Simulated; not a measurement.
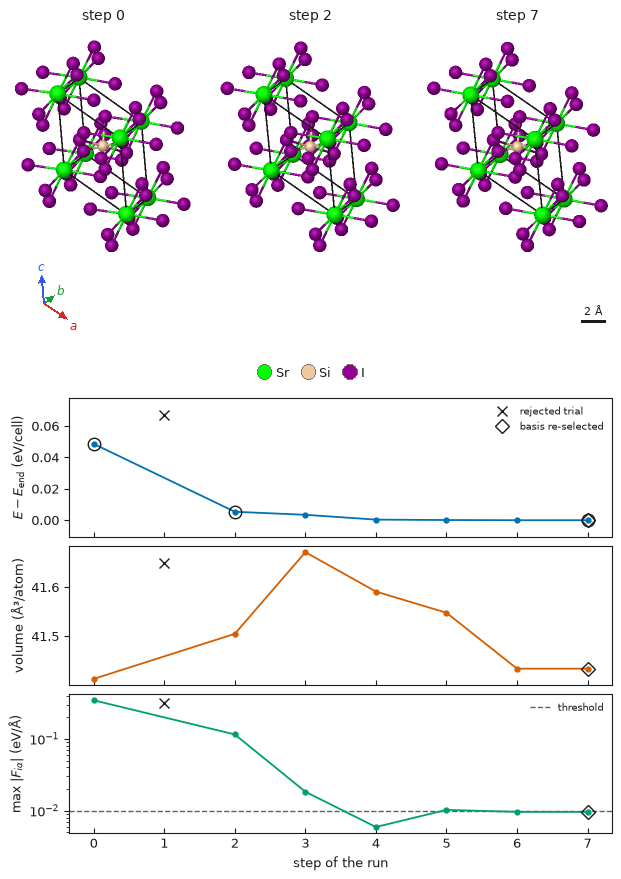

Frames of a relaxation of solid SrSiI6 (built on the KCrF6-148 type type), marked on the history of the run. The picture is a ball-and-stick view of the cell of the calculation, seen slightly off an axis.

Case: shaken.

The calculation used DFT, PBEsol, plane waves, PAW. (plane-wave cutoff 420 eV; k-point mesh 4 × 4 × 4; occupations fermi dirac; smearing width 0.05 eV; no spin polarisation; cell and atoms relaxed; force threshold 0.01 eV/Å; at most 120 steps)

Question: What happens along the run?

Answer: Over 5 accepted moves (7 points after the start) the energy falls by 48.6 meV per cell of the calculation. Largest force component: 0.35 eV/Å at the start, 0.0096 eV/Å at the end. The pressure goes from 0.22 to −0.02 GPa. The line search rejected the trial step at point 1 of the run, counted from 0. The SCF was repeated once at an unchanged geometry on a basis and grid sized afresh for the cell, which shifted the energy by less than 0.05 meV per cell of the calculation at most. The largest move relative to the cell is that of an I atom, 0.066 Å roughly along [1 1 2]. By element the largest moves are I 0.066 Å, Sr 0.061 Å, Si 0.055 Å. The drawn cell changes as follows: a 7.336 → 7.447 Å (+1.5 %), b 7.532 → 7.448 Å (−1.1 %), c 7.501 → 7.448 Å (−0.7 %), α 107.9° → 108.3°, β 107.4° → 108.3°, γ 109.8° → 108.3°; the volume changes by +0.1 %. Some distances before and after: I–Sr 3.192 → 3.263 Å, I–Si 2.622 → 2.688 Å, I–Si 2.750 → 2.687 Å, I–Sr 3.323 → 3.263 Å. Bond angles that change, for instance: I–Si–I 176.5° → 180.0°, I–Sr–I 111.1° → 108.3°, I–Sr–I 177.2° → 180.0°. The space group (tolerance 0.01 Å) goes from P1 (No. 1) to R-3 (No. 148). Energy changes below include the shifts from bases selected anew. From step 0 to 2: an I atom moves most (0.04 Å), volume +0.2 %, energy −43.2 meV per cell of the calculation. From step 2 to 7: an I atom moves most (0.03 Å), volume −0.2 %, energy −5.4 meV per cell of the calculation.

The PBEsol relaxation behind this (8 atoms in its input) took 1.8 min of wall time on 4 threads of Intel Xeon Platinum 8259CL (Skylake/Cascade Lake), with a peak memory of 1.2 GiB. The command was `dft run input.yaml --threads 4 --pin off --max-ram 4608MiB --backend cpu --events-out ev --progress --plain --runs-dir out`. The host was shared, so the time is rough. The program was a development build.
